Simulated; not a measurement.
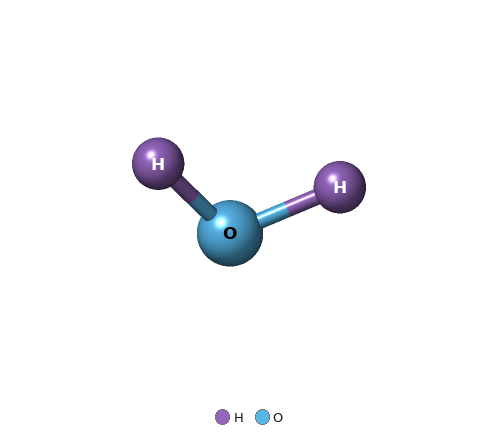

Harmonic vibrations computed with RKS PBE0-D4/def2-TZVP at a stationary point of the same level.

**Is this a minimum or a saddle point?**

A minimum: no imaginary frequency, and the lowest mode lies at 1623 cm⁻¹.

**How many vibrational modes are there, and where do they lie?**

3 modes: 1623, 3852, 3959 cm⁻¹.

The PBE0-D4/def2-TZVP vibrational analysis behind this (3 atoms in its input) took 0.7 s of wall time on 4 threads of AMD EPYC 7R13. The host was shared with other jobs. The program was a development build.
